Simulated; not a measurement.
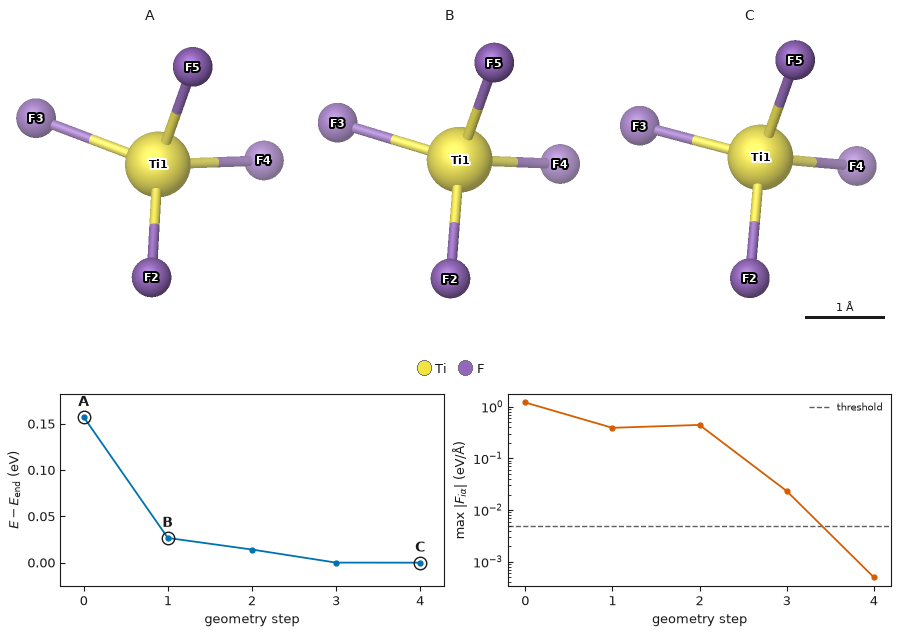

Frames of a relaxation of TiF₄, marked on the history of the run. Style: ball-and-stick. Shown from a free direction.

Theory: RKS PBE0-D4/def2-TZVP. (force threshold 0.005 eV/Å; at most 200 steps)

> What happens along the run?

After 4 geometry steps the energy has fallen by 0.157 eV. The largest force component goes from 1.2 to 0.0005 eV/Å. The largest move after the best rigid fit is that of Ti1, 0.13 Å. Largest moves by element: Ti 0.13 Å, F 0.12 Å. Some distances before and after: Ti1–F2 1.753 → 1.740 Å, Ti1–F5 1.744 → 1.740 Å. Bond angles that change, for instance: F2–Ti1–F5 102.1° → 109.5°, F3–Ti1–F4 116.5° → 109.5°, F2–Ti1–F3 115.3° → 109.5°. From step 0 to 1: Ti1 moves most (0.09 Å), energy −0.131 eV. From step 1 to 4: F atoms move most (0.05 Å), energy −0.027 eV.

The PBE0-D4/def2-TZVP relaxation behind this (5 atoms in its input) took 17 s of wall time on one NVIDIA H100 GPU, with 4 threads of AMD EPYC 7R13. The host and GPU were shared, so the time is rough. The program was a development build.
